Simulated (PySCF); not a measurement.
**C7H6FNSi: density, localisation and related maps**

Input file:

```
{"job": {"kind": "nmr", "xc": "PBE0", "basis": "pcSseg-1"}, "charge": 0, "multiplicity": 1}
C      3.053195    -1.145080    -0.530187
C      2.452046    -0.133245    -0.744291
C      1.761508     1.124205    -0.969786
F      2.682675     2.143110    -1.151594
C      0.860683     1.491872     0.221597
C     -0.195049     0.517969     0.385960
C     -1.070906    -0.302332     0.496909
Si    -2.417880    -1.543170     0.696456
C     -3.996950    -0.568480     0.459964
N     -4.966071     0.024966     0.317830
H      3.564466    -2.044695    -0.357604
H      1.176506     1.071366    -1.899906
H      0.427085     2.480474     0.042213
H      1.468412     1.536029     1.130553
H     -2.363773    -2.554093    -0.361033
H     -2.443545    -2.089951     2.053957
```

Launched as:

```sh
OMP_NUM_THREADS=1 python probes_run.py task.json out
```

Geometry: GFN2-xTB.

The calculation used PBE0/pcSseg-1, SCF density, gas phase, non-relativistic (PySCF 2.14.0).

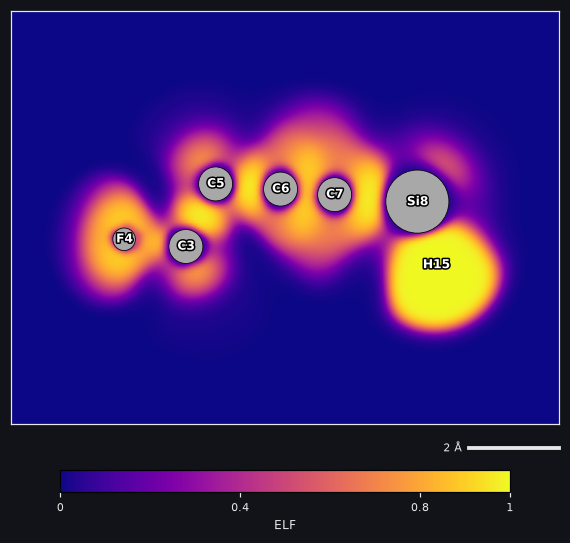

Figure 1. ELF on the plane of atoms C7, Si8 and H15. Grey discs cover the atomic cores.

Describe what can be read from this map.

Answer.
- The section cuts through C, F, Si and H sites.
- C–C (1.21 Å): the ELF peaks at about 0.85 between the atoms: a multiple bond.
- C–F (1.39 Å): the ELF peaks at about 0.85 between the atoms, as expected for a polar covalent bond.
- C–Si (1.84 Å): the ELF peaks at about 0.95 between the atoms; localised, covalent bonding.
- Si–H (1.46 Å): the ELF climbs to about 1 towards the hydrogen, as it does in any bond to H.
- The ELF also peaks beside F4, away from the bonds: lone-pair regions.

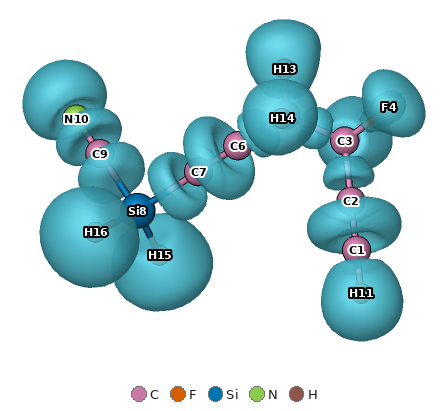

Figure 2. Isosurface of the ELF at 0.75 (cyan), seen at a tilt. Core shells and regions of very low density are left out.

Describe the localisation domains.

Answer. The ELF exceeds this value in five regions between bonded C–C atoms (shared pairs), one region between bonded C–N atoms (shared pairs), two regions between bonded C–Si atoms (shared pairs), six regions around hydrogen nuclei, one region on F in which the atom's valence shell and bonds are merged and one lobe on N, pointing away from the bonds (lone pairs). Along the contacts the grid gives the following. C–N (1.15 Å): the ELF peaks at about 0.85 between the atoms; a short, multiple covalent bond. C–C (1.20 Å): the ELF peaks at about 0.85 between the atoms (a multiple bond).

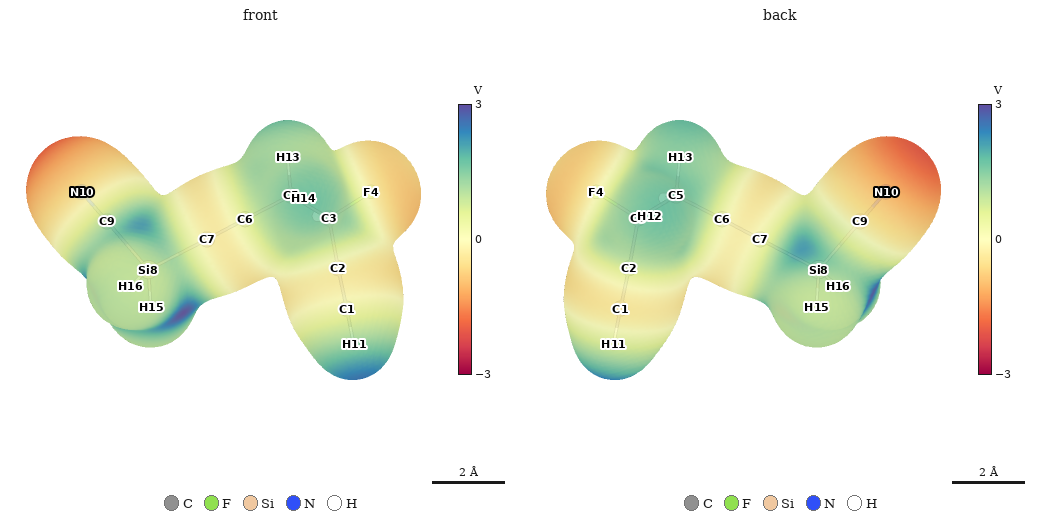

Figure 3. The electrostatic potential painted on the density surface at 0.004 e/bohr³, seen from the front and from behind; red is negative and blue positive.

Which sites attract a positive test charge, and which a negative one?

Answer. A positive charge is drawn to the negative regions and a negative charge to the positive ones. The most negative region (about −1.9 V) lies over N10, the most positive (about +2.7 V) over Si8. N10 is a likely acceptor of a hydrogen bond.

Run time: the PBE0/pcSseg-1 NMR shielding run behind this (16 atoms in its input) took 87 s of wall time on one thread of Arm Neoverse N1, with a peak memory of 0.91 GiB. The host was shared with other jobs.
